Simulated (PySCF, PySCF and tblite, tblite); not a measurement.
**C₂H₆O₂SeSi: a path driven as a shift of bonds, and NMR exchange**

How fast is a shift of bonds in C₂H₆O₂SeSi (`O=C(C[SeH])O[SiH3]`), and when do the exchanging lines merge?

Computed with tblite 0.8.0 (tight binding) and PySCF 2.14.0 (DFT, with response routines of our own); each step states its level. Atoms count from 0 throughout.

## 1. The molecule as given

12 atoms, charge 0, multiplicity 1; geometry from: force field or distance geometry start.

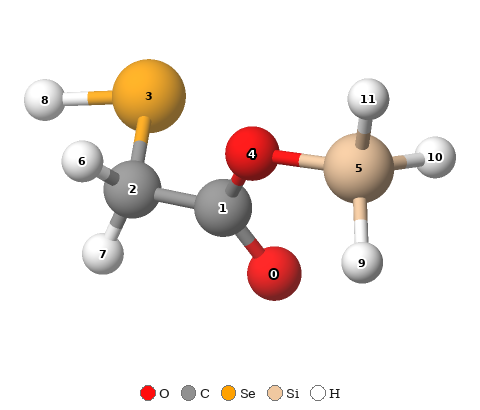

The starting geometry (oxygen red, carbon grey, selenium orange, silicon light orange, hydrogen white), atoms numbered.

## 2. GFN2-xTB relaxation, start minimum

What the job is given:

```
{"job": {"xc": "GFN2-xTB", "basis": "xTB", "kind": "relax"}, "charge": 0, "multiplicity": 1}
O      0.557500    -1.340300     0.824100
C     -0.075700    -0.301600     0.435400
C     -1.515200    -0.169200     0.751200
Se    -2.568800    -0.904100    -0.722400
O      0.571900     0.686500    -0.288500
Si     2.256200     0.609200    -0.734900
H     -1.779400     0.911000     0.865400
H     -1.767800    -0.695900     1.692900
H     -3.871200    -0.554300     0.008400
H      3.076400     0.547300     0.491700
H      2.498800    -0.592800    -1.547900
H      2.618600     1.803700    -1.504300
```

Launch:

```console
$ OMP_NUM_THREADS=1 python ens_run.py task.json out
```

This one command runs the whole study; its stages follow in the order run.

The log of the run:

```text
step      E/eV     max force
  0    -555.40636    4.730
  1    -555.60801    4.797
  2    -555.75429    0.685
  3    -555.78995    0.643
  4    -555.83938    0.578
  5    -555.85735    0.555
  6    -555.91448    0.407
  7    -555.92742    0.380
  8    -555.95503    0.393
  9    -555.96772    0.363
 10    -555.97784    0.200
 11    -555.98181    0.183
 12    -555.98489    0.167
 13    -555.98772    0.175
 14    -555.99031    0.144
 15    -555.99281    0.125
 16    -555.99483    0.095
 17    -555.99579    0.086
 18    -555.99616    0.052
 19    -555.99640    0.041
 20    -555.99672    0.075
 21    -555.99723    0.109
 22    -555.99789    0.116
 23    -555.99845    0.082
 24    -555.99881    0.051
 25    -555.99907    0.044
 26    -555.99933    0.051
 27    -555.99961    0.055
 28    -555.99986    0.046
 29    -556.00004    0.035
 30    -556.00020    0.035
 31    -556.00038    0.043
 32    -556.00061    0.045
 33    -556.00088    0.062
 34    -556.00117    0.063
 35    -556.00149    0.044
 36    -556.00184    0.066
 37    -556.00230    0.073
 38    -556.00294    0.099
 39    -556.00386    0.127
 40    -556.00490    0.105
 41    -556.00576    0.081
 42    -556.00633    0.060
 43    -556.00685    0.070
 44    -556.00773    0.110
 45    -556.00925    0.139
 46    -556.01118    0.134
 47    -556.01236    0.119
 48    -556.01259    0.179
 49    -556.01368    0.081
 50    -556.01414    0.061
 51    -556.01516    0.062
 52    -556.01571    0.111
 53    -556.01629    0.124
 54    -556.01670    0.077
 55    -556.01715    0.060
 56    -556.01784    0.107
 57    -556.01966    0.185
 58    -556.02307    0.270
 59    -556.02772    0.463
 60    -556.02679    0.697
 61    -556.03810    0.255
 62    -556.04184    0.099
 63    -556.04414    0.194
 64    -556.04574    0.179
 65    -556.04707    0.096
 66    -556.04913    0.142
 67    -556.05177    0.128
 68    -556.05390    0.136
 69    -556.05517    0.068
 70    -556.05599    0.167
 71    -556.05677    0.096
 72    -556.05783    0.090
 73    -556.05944    0.101
 74    -556.06038    0.118
 75    -556.06129    0.092
 76    -556.06221    0.089
 77    -556.06317    0.065
 78    -556.06378    0.078
 79    -556.06415    0.069
 80    -556.06452    0.060
 81    -556.06491    0.057
 82    -556.06538    0.054
 83    -556.06574    0.048
 84    -556.06616    0.056
 85    -556.06648    0.051
 86    -556.06675    0.049
 87    -556.06699    0.038
 88    -556.06729    0.046
 89    -556.06768    0.069
 90    -556.06826    0.101
 91    -556.06910    0.103
 92    -556.07018    0.125
 93    -556.07156    0.086
 94    -556.07271    0.120
 95    -556.07367    0.199
 96    -556.07487    0.194
 97    -556.07643    0.236
 98    -556.07770    0.139
 99    -556.07876    0.061
100    -556.07901    0.037
101    -556.07922    0.030
102    -556.07933    0.032
103    -556.07943    0.041
104    -556.07959    0.058
105    -556.07990    0.090
106    -556.08051    0.117
107    -556.08171    0.157
108    -556.08372    0.146
109    -556.08612    0.171
110    -556.08916    0.173
111    -556.09135    0.171
112    -556.09204    0.168
113    -556.09462    0.122
114    -556.09648    0.209
115    -556.09729    0.250
116    -556.09947    0.165
117    -556.10061    0.153
118    -556.10341    0.133
119    -556.10545    0.116
120    -556.10712    0.098
121    -556.10799    0.121
122    -556.10839    0.086
123    -556.10887    0.079
124    -556.10934    0.050
125    -556.10977    0.050
126    -556.11000    0.038
127    -556.11015    0.036
128    -556.11022    0.031
129    -556.11029    0.025
130    -556.11035    0.024
131    -556.11043    0.023
132    -556.11050    0.018
133    -556.11055    0.022
134    -556.11059    0.022
135    -556.11064    0.022
136    -556.11071    0.029
137    -556.11079    0.032
138    -556.11088    0.030
139    -556.11096    0.021
140    -556.11102    0.017
141    -556.11104    0.008
142    -556.11105    0.008
143    -556.11106    0.006
144    -556.11106    0.007
145    -556.11107    0.009
146    -556.11107    0.010
147    -556.11109    0.012
148    -556.11111    0.013
149    -556.11113    0.012
150    -556.11115    0.011
151    -556.11116    0.007
152    -556.11117    0.004
153    -556.11117    0.002
```

Gain 0.705 eV; displacement 0.87 Å root mean square.

## 3. Relaxed scan, to the middle

What the job is given:

```
{"job": {"xc": "GFN2-xTB", "basis": "xTB", "coordinate": [["d", [5, 4], 1], ["d", [5, 0], -1]], "kind": "drive"}, "charge": 0, "multiplicity": 1}
O      0.878190    -0.702661     1.453642
C      0.078385    -0.310005     0.647125
C     -1.413477    -0.406086     0.809600
Se    -2.223554     0.383251    -0.794959
O      0.432869     0.258732    -0.490054
Si     2.068015     0.445214    -0.829724
H     -1.728290     0.139192     1.701980
H     -1.711882    -1.451776     0.910558
H     -3.590173     0.147937    -0.349805
H      2.633008     1.292282     0.212278
H      2.656390    -0.886787    -0.874250
H      1.921717     1.090021    -2.125380
```

The log of the run:

```text
point  coordinate     E/eV
  0     -0.982     -556.10105
  1     -0.828     -556.06913
  2     -0.673     -556.01305
  3     -0.518     -555.93306
  4     -0.360     -555.83175
  5     -0.199     -555.71762
  6     -0.031     -555.60390
```

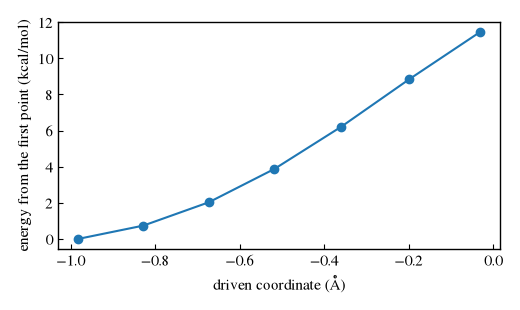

Energy along the scan.

## 4. Relaxed scan, from the middle, back

What the job is given:

```
{"job": {"xc": "GFN2-xTB", "basis": "xTB", "coordinate": [["d", [5, 4], 1], ["d", [5, 0], -1]], "kind": "drive"}, "charge": 0, "multiplicity": 1}
O      1.032508    -0.440750     0.927181
C      0.007313    -0.136816     0.294996
C     -1.381835    -0.384734     0.758108
Se    -2.482284     0.334183    -0.702088
O      0.185849     0.421698    -0.818657
Si     2.117746     0.311092    -0.554458
H     -1.574546     0.138873     1.697249
H     -1.555999    -1.454337     0.894731
H     -3.752342     0.000652    -0.064276
H      2.560911     1.292948     0.420305
H      2.588750    -1.049116    -0.751609
H      2.272026     0.967618    -1.865689
```

The log of the run:

```text
point  coordinate     E/eV
  0     -0.205     -555.72192
  1     -0.343     -555.82008
  2     -0.477     -555.90861
  3     -0.610     -555.98361
  4     -0.741     -556.04110
  5     -0.873     -556.08095
  6     -1.005     -556.10328
  7     -1.138     -556.11026
```

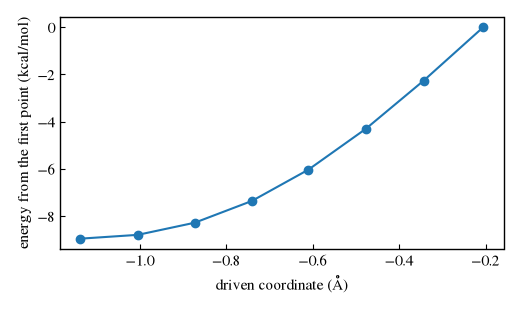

Energy along the scan.

## 5. Relaxed scan, from the middle, on

job is that of step 4.

The log of the run:

```text
point  coordinate     E/eV
  0      0.092     -555.53704
  1      0.257     -555.49378
  2      0.426     -555.52028
  3      0.588     -555.60868
  4      0.742     -555.72971
  5      0.858     -556.03720
  6      0.999     -556.07280
  7      1.140     -556.08323
```

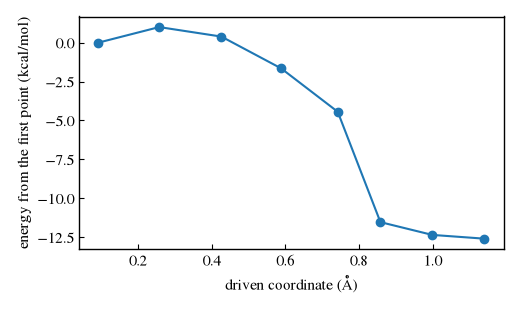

Energy along the scan.

## 6. Nudged elastic band, leg 1

What the job is given:

```
{"job": {"xc": "GFN2-xTB", "basis": "xTB", "kind": "neb"}, "charge": 0, "multiplicity": 1}
O      0.890844    -0.706960     1.438506
C      0.085475    -0.314342     0.637529
C     -1.405059    -0.418385     0.806559
Se    -2.226517     0.375167    -0.790038
O      0.431674     0.261645    -0.498608
Si     2.064405     0.456814    -0.845171
H     -1.717684     0.121702     1.702834
H     -1.698130    -1.465927     0.904640
H     -3.589596     0.131807    -0.338901
H      2.630335     1.303080     0.196968
H      2.658841    -0.872291    -0.895713
H      1.910156     1.103717    -2.138829
```

The log of the run:

```text
image   E - E0 / eV
  0       0.0000
  1       0.1225
  2       0.6178
  3       0.1385
  4       0.0573
  5       0.0417
  6       0.0268
```

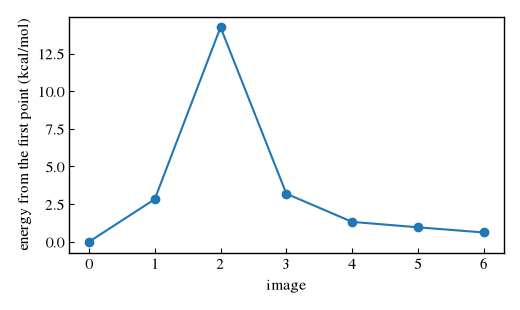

Energy along the band.

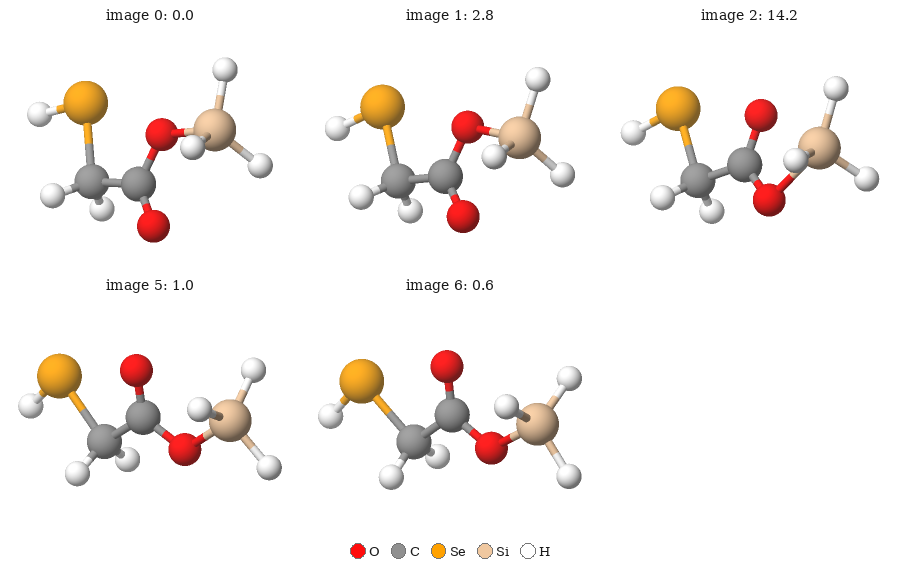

Images along the band, with energies in kcal/mol.

## 7. Saddle search, leg 1

What the job is given:

```
{"job": {"xc": "GFN2-xTB", "basis": "xTB", "kind": "saddle"}, "charge": 0, "multiplicity": 1}
O      1.011383    -0.378897     0.789240
C     -0.048195    -0.088836     0.170008
C     -1.400651    -0.377552     0.716858
Se    -2.599596     0.303189    -0.681642
O      0.072107     0.458888    -0.933834
Si     2.182813     0.294036    -0.526796
H     -1.556484     0.145159     1.662954
H     -1.537529    -1.450007     0.870826
H     -3.816968    -0.065787     0.034109
H      2.713502     1.241105     0.444049
H      2.733171    -1.040963    -0.714193
H      2.246445     0.959664    -1.831578
```

The log of the run:

```text
step      E/eV     max force
  0    -555.49341   0.0130
  1    -555.49358   0.0071
  2    -555.49428   0.0234
  3    -555.49428   0.0165
  4    -555.49701   0.0697
  5    -555.49493   0.0159
  6    -555.49671   0.0262
  7    -555.49898   0.0434
  8    -555.50105   0.0563
  9    -555.50317   0.0588
 10    -555.50532   0.0604
 11    -555.50765   0.0509
 12    -555.51178   0.0688
 13    -555.51533   0.0860
 14    -555.51957   0.0842
 15    -555.52681   0.0983
 16    -555.53324   0.0560
 17    -555.54040   0.0708
 18    -555.54582   0.0681
 19    -555.55143   0.0937
 20    -555.55574   0.0823
 21    -555.55896   0.0696
 22    -555.55962   0.0255
 23    -555.55980   0.0235
 24    -555.55982   0.0103
 25    -555.55894   0.1579
 26    -555.55983   0.0000
lowest wavenumbers (cm-1): -316.8 59.1 107.7 145.7 189.7 280.4
```

Point group C1; 1 imaginary mode, 317i cm⁻¹, carried by O0, H11, H9, O4. Steps downhill from it reached both ends.

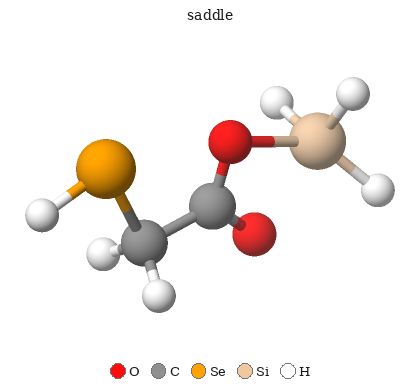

The saddle point.

## 8. DFT refinement, start: PBE0-D3(BJ)/def2-SVP

What the job is given:

```
{"job": {"xc": "PBE0", "basis": "def2-SVP", "kind": "refine"}, "charge": 0, "multiplicity": 1}
O      0.878190    -0.702661     1.453642
C      0.078385    -0.310005     0.647125
C     -1.413477    -0.406086     0.809600
Se    -2.223554     0.383251    -0.794959
O      0.432869     0.258732    -0.490054
Si     2.068015     0.445214    -0.829724
H     -1.728290     0.139192     1.701980
H     -1.711882    -1.451776     0.910558
H     -3.590173     0.147937    -0.349805
H      2.633008     1.292282     0.212278
H      2.656390    -0.886787    -0.874250
H      1.921717     1.090021    -2.125380
```

The log of the run:

```text
step      E/eV     max force
  0    -79461.01539   0.7806
  1    -79461.11094   0.4292
  2    -79461.16787   0.1720
  3    -79461.18401   0.1011
  4    -79461.18434   0.0482
  5    -79461.18454   0.0456
  6    -79461.18476   0.0478
  7    -79461.18487   0.1893
  8    -79461.18560   0.0938
  9    -79461.18699   0.1388
 10    -79461.18688   0.2482
 11    -79461.18659   0.1733
 12    -79461.18303   0.6378
 13    -79461.18847   0.0986
 14    -79461.18931   0.2616
 15    -79461.19003   0.1755
 16    -79461.19171   0.0863
 17    -79461.19366   0.0628
 18    -79461.19229   0.4801
 19    -79461.19342   0.1380
 20    -79461.19494   0.0875
 21    -79461.19539   0.1627
 22    -79461.19579   0.0384
 23    -79461.19608   0.0372
 24    -79461.19633   0.0687
```

Run time: 5.3 min. Hardware: 1 thread of Intel Xeon 6975P-C, shared host; peak memory 0.6 GiB.

Diagnosis: The run ended before it met its thresholds. Numbers from the part that failed are no properties of the molecule.

(Continued in part 2 of 2.)
